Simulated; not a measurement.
# Molecular dynamics of GaPNH₇ (part 1 of 5)

- system: GaPNH₇
- method: RKS PBE0/def2-SVP

It belongs to a series of runs on one base structure; here: dynamics from the highest image of the converged band. Figures and captions count atoms from 1; the log counts them from 0 in places.

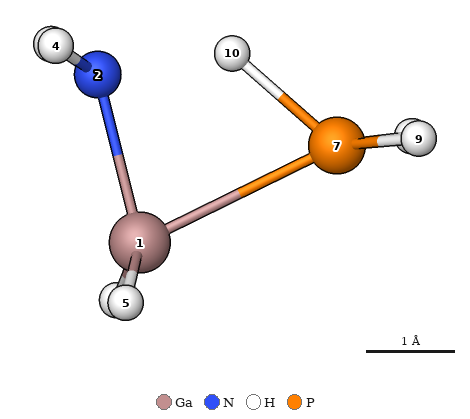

Figure 1. The starting structure (ball-and-stick view, seen on its broad side; atoms are numbered from 1 in the order of the input). Sticks mark near contacts.

Input
```yaml
crystal:
  periodic: [false, false, false]
  atoms:
    - { symbol: Ga, position_ang: [0.052232, 0.228431, 0.16155] }
    - { symbol: "N", position_ang: [-0.082157, -0.194981, 2.083232] }
    - { symbol: H, position_ang: [-0.813223, -0.856107, 2.34726] }
    - { symbol: H, position_ang: [0.778321, -0.501507, 2.538029] }
    - { symbol: H, position_ang: [1.538085, 0.31636, -0.330541] }
    - { symbol: H, position_ang: [-1.175679, -0.299836, -0.657287] }
    - { symbol: P, position_ang: [-0.567841, 2.445135, 1.145098] }
    - { symbol: H, position_ang: [-1.832565, 3.078433, 1.066222] }
    - { symbol: H, position_ang: [0.289782, 3.559201, 1.318655] }
    - { symbol: H, position_ang: [-0.440055, 1.30517, 2.244682] }
basis:
  gaussian: { orbitals: def2-SVP }
hamiltonian:
  xc: pbe0
md:
  timestep: 0.5
  n_steps: 200
  ensemble: nve
  temperature: 300.0
  initial_velocities: maxwell_boltzmann
  seed: 9460
```

Run as:
```bash
dft run input.yaml --threads 2 --pin off --max-ram 3072MiB --backend cpu --events-out ev --progress --plain --runs-dir out
```

What the program printed
```
Engine: dft, aarch64-unknown-linux-gnu
Functional definition: PBE0
  parameter a = 0.25
  parameter kappa = 0.804
  parameter beta = 0.06672455060314922
  exchange = (1 - a)*pbe_x(kappa = kappa, mu = beta*pi^2/3) + a*exact_x
  correlation = pbe_c(beta = beta)
1056 factors; integrals over basis functions are off by at most 4.1e-4 eV
mean field evaluation 1: about -63241.6606 eV, gradient 5.2e1 eV
mean field evaluation 2: about -63230.5386 eV, gradient 8.4e1 eV
mean field evaluation 4: about -63246.9737 eV, gradient 4.2e0 eV
mean field evaluation 8: about -63247.0122 eV, gradient 2.4e-2 eV
mean field -63247.01224135 eV, -2324.2848295050 hartree, gradient 9.8e-6 eV, S^2 0.000000; 0 other end points of the search recorded, 0 dependent functions left out
the calculation of the forces begins
reference -63247.01227147 eV, -2324.2848306118 hartree; 30, 30 occupied and 69, 69 virtual orbitals, 1056 factors
md step     0: t =     0.00 fs  T =   300.0 K  F+E_penalty+E_count = -63247.01224135 eV  E_kin = 0.310224 eV  conserved = -63246.70201735 eV  (25 SCF iters)
these checks for a lower state are left out or cut short: starts, cluster_reference, orbital_swaps, neighbouring_geometries, increment
1056 factors; integrals over basis functions are off by at most 4.2e-4 eV
mean field evaluation 16: about -63246.9950 eV, gradient 9.1e-1 eV
mean field -63247.00829967 eV, -2324.2846846510 hartree, gradient 4.6e-5 eV, S^2 0.000000; 0 other end points of the search recorded, 0 dependent functions left out
the calculation of the forces begins
reference -63247.00832976 eV, -2324.2846857566 hartree; 30, 30 occupied and 69, 69 virtual orbitals, 1056 factors
md step     1: t =     0.50 fs  T =   296.2 K  F+E_penalty+E_count = -63247.00829967 eV  E_kin = 0.306325 eV  conserved = -63246.70197489 eV  (25 SCF iters)
[... from here on the SCF iterations and repeated set-up lines of each step are left out, up to the last step ...]
md step     2: t =     1.00 fs  T =   285.7 K  F+E_penalty+E_count = -63246.99729522 eV  E_kin = 0.295452 eV  conserved = -63246.70184314 eV  (27 SCF iters)
md step     3: t =     1.50 fs  T =   270.4 K  F+E_penalty+E_count = -63246.98133536 eV  E_kin = 0.279665 eV  conserved = -63246.70166996 eV  (27 SCF iters)
md step     4: t =     2.00 fs  T =   253.0 K  F+E_penalty+E_count = -63246.96318176 eV  E_kin = 0.261674 eV  conserved = -63246.70150793 eV  (26 SCF iters)
md step     5: t =     2.50 fs  T =   236.0 K  F+E_penalty+E_count = -63246.94542219 eV  E_kin = 0.244024 eV  conserved = -63246.70139791 eV  (26 SCF iters)
md step     6: t =     3.00 fs  T =   220.9 K  F+E_penalty+E_count = -63246.92981555 eV  E_kin = 0.228454 eV  conserved = -63246.70136128 eV  (26 SCF iters)
md step     7: t =     3.50 fs  T =   208.5 K  F+E_penalty+E_count = -63246.91695128 eV  E_kin = 0.215555 eV  conserved = -63246.70139641 eV  (24 SCF iters)
md step     8: t =     4.00 fs  T =   198.1 K  F+E_penalty+E_count = -63246.90628191 eV  E_kin = 0.204803 eV  conserved = -63246.70147889 eV  (27 SCF iters)
md step     9: t =     4.50 fs  T =   188.5 K  F+E_penalty+E_count = -63246.89651920 eV  E_kin = 0.194952 eV  conserved = -63246.70156681 eV  (27 SCF iters)
md step    10: t =     5.00 fs  T =   178.6 K  F+E_penalty+E_count = -63246.88630259 eV  E_kin = 0.184689 eV  conserved = -63246.70161322 eV  (27 SCF iters)
md step    11: t =     5.50 fs  T =   167.6 K  F+E_penalty+E_count = -63246.87493452 eV  E_kin = 0.173349 eV  conserved = -63246.70158528 eV  (27 SCF iters)
md step    12: t =     6.00 fs  T =   156.1 K  F+E_penalty+E_count = -63246.86287052 eV  E_kin = 0.161384 eV  conserved = -63246.70148666 eV  (27 SCF iters)
md step    13: t =     6.50 fs  T =   145.3 K  F+E_penalty+E_count = -63246.85164115 eV  E_kin = 0.150276 eV  conserved = -63246.70136486 eV  (24 SCF iters)
md step    14: t =     7.00 fs  T =   137.1 K  F+E_penalty+E_count = -63246.84311070 eV  E_kin = 0.141820 eV  conserved = -63246.70129097 eV  (24 SCF iters)
md step    15: t =     7.50 fs  T =   132.6 K  F+E_penalty+E_count = -63246.83839506 eV  E_kin = 0.137079 eV  conserved = -63246.70131640 eV  (24 SCF iters)
md step    16: t =     8.00 fs  T =   131.2 K  F+E_penalty+E_count = -63246.83709090 eV  E_kin = 0.135655 eV  conserved = -63246.70143585 eV  (23 SCF iters)
md step    17: t =     8.50 fs  T =   131.3 K  F+E_penalty+E_count = -63246.83735549 eV  E_kin = 0.135766 eV  conserved = -63246.70158906 eV  (23 SCF iters)
md step    18: t =     9.00 fs  T =   130.7 K  F+E_penalty+E_count = -63246.83681291 eV  E_kin = 0.135113 eV  conserved = -63246.70169994 eV  (25 SCF iters)
md step    19: t =     9.50 fs  T =   127.6 K  F+E_penalty+E_count = -63246.83371320 eV  E_kin = 0.131992 eV  conserved = -63246.70172087 eV  (26 SCF iters)
md step    20: t =    10.00 fs  T =   121.9 K  F+E_penalty+E_count = -63246.82768234 eV  E_kin = 0.126031 eV  conserved = -63246.70165122 eV  (26 SCF iters)
md step    21: t =    10.50 fs  T =   114.3 K  F+E_penalty+E_count = -63246.81975823 eV  E_kin = 0.118230 eV  conserved = -63246.70152776 eV  (24 SCF iters)
md step    22: t =    11.00 fs  T =   106.8 K  F+E_penalty+E_count = -63246.81183980 eV  E_kin = 0.110439 eV  conserved = -63246.70140124 eV  (24 SCF iters)
md step    23: t =    11.50 fs  T =   101.1 K  F+E_penalty+E_count = -63246.80589903 eV  E_kin = 0.104584 eV  conserved = -63246.70131510 eV  (23 SCF iters)
md step    24: t =    12.00 fs  T =    98.6 K  F+E_penalty+E_count = -63246.80329111 eV  E_kin = 0.101998 eV  conserved = -63246.70129320 eV  (25 SCF iters)
md step    25: t =    12.50 fs  T =    99.6 K  F+E_penalty+E_count = -63246.80436867 eV  E_kin = 0.103033 eV  conserved = -63246.70133542 eV  (24 SCF iters)
md step    26: t =    13.00 fs  T =   103.5 K  F+E_penalty+E_count = -63246.80847853 eV  E_kin = 0.107060 eV  conserved = -63246.70141862 eV  (24 SCF iters)
md step    27: t =    13.50 fs  T =   109.1 K  F+E_penalty+E_count = -63246.81433106 eV  E_kin = 0.112829 eV  conserved = -63246.70150171 eV  (27 SCF iters)
md step    28: t =    14.00 fs  T =   115.2 K  F+E_penalty+E_count = -63246.82066186 eV  E_kin = 0.119128 eV  conserved = -63246.70153422 eV  (27 SCF iters)
md step    29: t =    14.50 fs  T =   121.4 K  F+E_penalty+E_count = -63246.82702576 eV  E_kin = 0.125553 eV  conserved = -63246.70147322 eV  (27 SCF iters)
md step    30: t =    15.00 fs  T =   128.8 K  F+E_penalty+E_count = -63246.83445270 eV  E_kin = 0.133147 eV  conserved = -63246.70130535 eV  (26 SCF iters)
md step    31: t =    15.50 fs  T =   139.8 K  F+E_penalty+E_count = -63246.84563285 eV  E_kin = 0.144571 eV  conserved = -63246.70106165 eV  (26 SCF iters)
md step    32: t =    16.00 fs  T =   158.2 K  F+E_penalty+E_count = -63246.86440826 eV  E_kin = 0.163595 eV  conserved = -63246.70081296 eV  (26 SCF iters)
md step    33: t =    16.50 fs  T =   187.6 K  F+E_penalty+E_count = -63246.89467811 eV  E_kin = 0.194041 eV  conserved = -63246.70063712 eV  (26 SCF iters)
md step    34: t =    17.00 fs  T =   230.8 K  F+E_penalty+E_count = -63246.93922872 eV  E_kin = 0.238653 eV  conserved = -63246.70057593 eV  (26 SCF iters)
md step    35: t =    17.50 fs  T =   288.7 K  F+E_penalty+E_count = -63246.99911306 eV  E_kin = 0.298490 eV  conserved = -63246.70062354 eV  (26 SCF iters)
md step    36: t =    18.00 fs  T =   360.7 K  F+E_penalty+E_count = -63247.07377716 eV  E_kin = 0.373016 eV  conserved = -63246.70076111 eV  (26 SCF iters)
md step    37: t =    18.50 fs  T =   445.2 K  F+E_penalty+E_count = -63247.16142772 eV  E_kin = 0.460402 eV  conserved = -63246.70102577 eV  (26 SCF iters)
md step    38: t =    19.00 fs  T =   538.7 K  F+E_penalty+E_count = -63247.25864918 eV  E_kin = 0.557076 eV  conserved = -63246.70157281 eV  (25 SCF iters)
md step    39: t =    19.50 fs  T =   634.1 K  F+E_penalty+E_count = -63247.35840913 eV  E_kin = 0.655730 eV  conserved = -63246.70267878 eV  (24 SCF iters)
md step    40: t =    20.00 fs  T =   717.5 K  F+E_penalty+E_count = -63247.44654799 eV  E_kin = 0.741957 eV  conserved = -63246.70459084 eV  (27 SCF iters)
md step    41: t =    20.50 fs  T =   766.1 K  F+E_penalty+E_count = -63247.49922305 eV  E_kin = 0.792158 eV  conserved = -63246.70706491 eV  (24 SCF iters)
md step    42: t =    21.00 fs  T =   753.8 K  F+E_penalty+E_count = -63247.48812483 eV  E_kin = 0.779495 eV  conserved = -63246.70862973 eV  (24 SCF iters)
md step    43: t =    21.50 fs  T =   673.2 K  F+E_penalty+E_count = -63247.40283973 eV  E_kin = 0.696176 eV  conserved = -63246.70666370 eV  (24 SCF iters)
md step    44: t =    22.00 fs  T =   565.7 K  F+E_penalty+E_count = -63247.28545400 eV  E_kin = 0.584957 eV  conserved = -63246.70049733 eV  (25 SCF iters)
md step    45: t =    22.50 fs  T =   518.8 K  F+E_penalty+E_count = -63247.23194827 eV  E_kin = 0.536429 eV  conserved = -63246.69551887 eV  (25 SCF iters)
md step    46: t =    23.00 fs  T =   595.1 K  F+E_penalty+E_count = -63247.31350315 eV  E_kin = 0.615408 eV  conserved = -63246.69809521 eV  (25 SCF iters)
md step    47: t =    23.50 fs  T =   761.5 K  F+E_penalty+E_count = -63247.49280394 eV  E_kin = 0.787452 eV  conserved = -63246.70535172 eV  (25 SCF iters)
md step    48: t =    24.00 fs  T =   920.9 K  F+E_penalty+E_count = -63247.66218367 eV  E_kin = 0.952308 eV  conserved = -63246.70987602 eV  (25 SCF iters)
md step    49: t =    24.50 fs  T =  1002.2 K  F+E_penalty+E_count = -63247.74593845 eV  E_kin = 1.036308 eV  conserved = -63246.70963055 eV  (26 SCF iters)
md step    50: t =    25.00 fs  T =   995.6 K  F+E_penalty+E_count = -63247.73650512 eV  E_kin = 1.029531 eV  conserved = -63246.70697457 eV  (25 SCF iters)
md step    51: t =    25.50 fs  T =   930.0 K  F+E_penalty+E_count = -63247.66595851 eV  E_kin = 0.961728 eV  conserved = -63246.70423073 eV  (25 SCF iters)
md step    52: t =    26.00 fs  T =   841.1 K  F+E_penalty+E_count = -63247.57203924 eV  E_kin = 0.869714 eV  conserved = -63246.70232573 eV  (25 SCF iters)
md step    53: t =    26.50 fs  T =   755.5 K  F+E_penalty+E_count = -63247.48250326 eV  E_kin = 0.781244 eV  conserved = -63246.70125922 eV  (26 SCF iters)
md step    54: t =    27.00 fs  T =   689.4 K  F+E_penalty+E_count = -63247.41356311 eV  E_kin = 0.712852 eV  conserved = -63246.70071074 eV  (26 SCF iters)
md step    55: t =    27.50 fs  T =   651.3 K  F+E_penalty+E_count = -63247.37387065 eV  E_kin = 0.673490 eV  conserved = -63246.70038071 eV  (26 SCF iters)
md step    56: t =    28.00 fs  T =   646.6 K  F+E_penalty+E_count = -63247.36871413 eV  E_kin = 0.668597 eV  conserved = -63246.70011724 eV  (25 SCF iters)
md step    57: t =    28.50 fs  T =   679.2 K  F+E_penalty+E_count = -63247.40222795 eV  E_kin = 0.702297 eV  conserved = -63246.69993099 eV  (26 SCF iters)
md step    58: t =    29.00 fs  T =   751.6 K  F+E_penalty+E_count = -63247.47722512 eV  E_kin = 0.777254 eV  conserved = -63246.69997106 eV  (26 SCF iters)
md step    59: t =    29.50 fs  T =   863.0 K  F+E_penalty+E_count = -63247.59296063 eV  E_kin = 0.892453 eV  conserved = -63246.70050754 eV  (26 SCF iters)
md step    60: t =    30.00 fs  T =  1005.0 K  F+E_penalty+E_count = -63247.74115553 eV  E_kin = 1.039235 eV  conserved = -63246.70192035 eV  (25 SCF iters)
md step    61: t =    30.50 fs  T =  1156.7 K  F+E_penalty+E_count = -63247.90069929 eV  E_kin = 1.196087 eV  conserved = -63246.70461269 eV  (25 SCF iters)
md step    62: t =    31.00 fs  T =  1280.5 K  F+E_penalty+E_count = -63248.03280627 eV  E_kin = 1.324166 eV  conserved = -63246.70863984 eV  (26 SCF iters)
md step    63: t =    31.50 fs  T =  1325.0 K  F+E_penalty+E_count = -63248.08286365 eV  E_kin = 1.370120 eV  conserved = -63246.71274357 eV  (24 SCF iters)
md step    64: t =    32.00 fs  T =  1247.3 K  F+E_penalty+E_count = -63248.00301820 eV  E_kin = 1.289793 eV  conserved = -63246.71322488 eV  (24 SCF iters)
md step    65: t =    32.50 fs  T =  1065.0 K  F+E_penalty+E_count = -63247.80722918 eV  E_kin = 1.101269 eV  conserved = -63246.70595984 eV  (24 SCF iters)
md step    66: t =    33.00 fs  T =   894.4 K  F+E_penalty+E_count = -63247.61984597 eV  E_kin = 0.924850 eV  conserved = -63246.69499612 eV  (25 SCF iters)
md step    67: t =    33.50 fs  T =   879.7 K  F+E_penalty+E_count = -63247.60332241 eV  E_kin = 0.909646 eV  conserved = -63246.69367655 eV  (25 SCF iters)
md step    68: t =    34.00 fs  T =  1037.4 K  F+E_penalty+E_count = -63247.77659436 eV  E_kin = 1.072805 eV  conserved = -63246.70378906 eV  (25 SCF iters)
md step    69: t =    34.50 fs  T =  1237.7 K  F+E_penalty+E_count = -63247.99213876 eV  E_kin = 1.279906 eV  conserved = -63246.71223252 eV  (24 SCF iters)
md step    70: t =    35.00 fs  T =  1352.5 K  F+E_penalty+E_count = -63248.11146778 eV  E_kin = 1.398638 eV  conserved = -63246.71282992 eV  (24 SCF iters)
md step    71: t =    35.50 fs  T =  1349.8 K  F+E_penalty+E_count = -63248.10495381 eV  E_kin = 1.395808 eV  conserved = -63246.70914605 eV  (24 SCF iters)
md step    72: t =    36.00 fs  T =  1265.1 K  F+E_penalty+E_count = -63248.01353440 eV  E_kin = 1.308246 eV  conserved = -63246.70528840 eV  (24 SCF iters)
md step    73: t =    36.50 fs  T =  1147.3 K  F+E_penalty+E_count = -63247.88914871 eV  E_kin = 1.186431 eV  conserved = -63246.70271790 eV  (24 SCF iters)
md step    74: t =    37.00 fs  T =  1032.6 K  F+E_penalty+E_count = -63247.76907850 eV  E_kin = 1.067789 eV  conserved = -63246.70128908 eV  (25 SCF iters)
md step    75: t =    37.50 fs  T =   942.5 K  F+E_penalty+E_count = -63247.67508411 eV  E_kin = 0.974597 eV  conserved = -63246.70048714 eV  (25 SCF iters)
md step    76: t =    38.00 fs  T =   889.5 K  F+E_penalty+E_count = -63247.61973603 eV  E_kin = 0.919766 eV  conserved = -63246.69996980 eV  (25 SCF iters)
md step    77: t =    38.50 fs  T =   881.4 K  F+E_penalty+E_count = -63247.61111419 eV  E_kin = 0.911451 eV  conserved = -63246.69966298 eV  (25 SCF iters)
md step    78: t =    39.00 fs  T =   922.7 K  F+E_penalty+E_count = -63247.65380996 eV  E_kin = 0.954103 eV  conserved = -63246.69970667 eV  (25 SCF iters)
md step    79: t =    39.50 fs  T =  1011.9 K  F+E_penalty+E_count = -63247.74679879 eV  E_kin = 1.046406 eV  conserved = -63246.70039290 eV  (25 SCF iters)
md step    80: t =    40.00 fs  T =  1138.2 K  F+E_penalty+E_count = -63247.87914004 eV  E_kin = 1.177021 eV  conserved = -63246.70211854 eV  (25 SCF iters)
md step    81: t =    40.50 fs  T =  1275.8 K  F+E_penalty+E_count = -63248.02450689 eV  E_kin = 1.319255 eV  conserved = -63246.70525220 eV  (26 SCF iters)
md step    82: t =    41.00 fs  T =  1380.4 K  F+E_penalty+E_count = -63248.13712878 eV  E_kin = 1.427469 eV  conserved = -63246.70966020 eV  (25 SCF iters)
md step    83: t =    41.50 fs  T =  1395.7 K  F+E_penalty+E_count = -63248.15688670 eV  E_kin = 1.443262 eV  conserved = -63246.71362425 eV  (25 SCF iters)
md step    84: t =    42.00 fs  T =  1282.1 K  F+E_penalty+E_count = -63248.03873813 eV  E_kin = 1.325748 eV  conserved = -63246.71298977 eV  (26 SCF iters)
md step    85: t =    42.50 fs  T =  1071.7 K  F+E_penalty+E_count = -63247.81268296 eV  E_kin = 1.108190 eV  conserved = -63246.70449265 eV  (25 SCF iters)
md step    86: t =    43.00 fs  T =   892.7 K  F+E_penalty+E_count = -63247.61770118 eV  E_kin = 0.923117 eV  conserved = -63246.69458419 eV  (25 SCF iters)
md step    87: t =    43.50 fs  T =   873.5 K  F+E_penalty+E_count = -63247.59902229 eV  E_kin = 0.903249 eV  conserved = -63246.69577306 eV  (25 SCF iters)
md step    88: t =    44.00 fs  T =  1001.0 K  F+E_penalty+E_count = -63247.74082767 eV  E_kin = 1.035103 eV  conserved = -63246.70572433 eV  (25 SCF iters)
md step    89: t =    44.50 fs  T =  1145.0 K  F+E_penalty+E_count = -63247.89596466 eV  E_kin = 1.184056 eV  conserved = -63246.71190887 eV  (24 SCF iters)
md step    90: t =    45.00 fs  T =  1204.6 K  F+E_penalty+E_count = -63247.95690552 eV  E_kin = 1.245684 eV  conserved = -63246.71122157 eV  (24 SCF iters)
md step    91: t =    45.50 fs  T =  1166.9 K  F+E_penalty+E_count = -63247.91445281 eV  E_kin = 1.206619 eV  conserved = -63246.70783356 eV  (24 SCF iters)
md step    92: t =    46.00 fs  T =  1066.3 K  F+E_penalty+E_count = -63247.80754227 eV  E_kin = 1.102680 eV  conserved = -63246.70486202 eV  (25 SCF iters)
md step    93: t =    46.50 fs  T =   941.2 K  F+E_penalty+E_count = -63247.67623133 eV  E_kin = 0.973322 eV  conserved = -63246.70290947 eV  (25 SCF iters)
md step    94: t =    47.00 fs  T =   819.3 K  F+E_penalty+E_count = -63247.54880769 eV  E_kin = 0.847223 eV  conserved = -63246.70158440 eV  (25 SCF iters)
md step    95: t =    47.50 fs  T =   720.2 K  F+E_penalty+E_count = -63247.44526140 eV  E_kin = 0.744714 eV  conserved = -63246.70054711 eV  (26 SCF iters)
md step    96: t =    48.00 fs  T =   659.3 K  F+E_penalty+E_count = -63247.38149010 eV  E_kin = 0.681747 eV  conserved = -63246.69974293 eV  (25 SCF iters)
md step    97: t =    48.50 fs  T =   648.4 K  F+E_penalty+E_count = -63247.36982095 eV  E_kin = 0.670509 eV  conserved = -63246.69931182 eV  (25 SCF iters)
md step    98: t =    49.00 fs  T =   693.6 K  F+E_penalty+E_count = -63247.41669898 eV  E_kin = 0.717203 eV  conserved = -63246.69949548 eV  (26 SCF iters)
md step    99: t =    49.50 fs  T =   791.3 K  F+E_penalty+E_count = -63247.51890959 eV  E_kin = 0.818305 eV  conserved = -63246.70060454 eV  (25 SCF iters)
md step   100: t =    50.00 fs  T =   924.6 K  F+E_penalty+E_count = -63247.65904957 eV  E_kin = 0.956078 eV  conserved = -63246.70297189 eV  (25 SCF iters)
md step   101: t =    50.50 fs  T =  1058.5 K  F+E_penalty+E_count = -63247.80134487 eV  E_kin = 1.094624 eV  conserved = -63246.70672126 eV  (25 SCF iters)
md step   102: t =    51.00 fs  T =  1141.9 K  F+E_penalty+E_count = -63247.89187200 eV  E_kin = 1.180787 eV  conserved = -63246.71108513 eV  (25 SCF iters)
md step   103: t =    51.50 fs  T =  1121.9 K  F+E_penalty+E_count = -63247.87345764 eV  E_kin = 1.160094 eV  conserved = -63246.71336342 eV  (25 SCF iters)
md step   104: t =    52.00 fs  T =   984.8 K  F+E_penalty+E_count = -63247.72786231 eV  E_kin = 1.018377 eV  conserved = -63246.70948497 eV  (28 SCF iters)
md step   105: t =    52.50 fs  T =   802.2 K  F+E_penalty+E_count = -63247.52936781 eV  E_kin = 0.829528 eV  conserved = -63246.69983972 eV  (26 SCF iters)
md step   106: t =    53.00 fs  T =   707.3 K  F+E_penalty+E_count = -63247.42574966 eV  E_kin = 0.731361 eV  conserved = -63246.69438859 eV  (25 SCF iters)
md step   107: t =    53.50 fs  T =   770.1 K  F+E_penalty+E_count = -63247.49634785 eV  E_kin = 0.796382 eV  conserved = -63246.69996622 eV  (25 SCF iters)
md step   108: t =    54.00 fs  T =   922.3 K  F+E_penalty+E_count = -63247.66210609 eV  E_kin = 0.953697 eV  conserved = -63246.70840863 eV  (24 SCF iters)
md step   109: t =    54.50 fs  T =  1045.4 K  F+E_penalty+E_count = -63247.79229917 eV  E_kin = 1.081009 eV  conserved = -63246.71129023 eV  (25 SCF iters)
md step   110: t =    55.00 fs  T =  1081.0 K  F+E_penalty+E_count = -63247.82733777 eV  E_kin = 1.117827 eV  conserved = -63246.70951126 eV  (24 SCF iters)
md step   111: t =    55.50 fs  T =  1037.0 K  F+E_penalty+E_count = -63247.77907122 eV  E_kin = 1.072371 eV  conserved = -63246.70669975 eV  (25 SCF iters)
md step   112: t =    56.00 fs  T =   945.4 K  F+E_penalty+E_count = -63247.68204470 eV  E_kin = 0.977577 eV  conserved = -63246.70446725 eV  (25 SCF iters)
md step   113: t =    56.50 fs  T =   835.8 K  F+E_penalty+E_count = -63247.56705180 eV  E_kin = 0.864235 eV  conserved = -63246.70281688 eV  (25 SCF iters)
```

Run time: the PBE0/def2-SVP dynamics run behind this (10 atoms in its input) needed 6.4 min of wall time on 2 threads of Arm Neoverse V2, with a peak memory of 0.21 GiB. The host was shared, and the program was a development build.
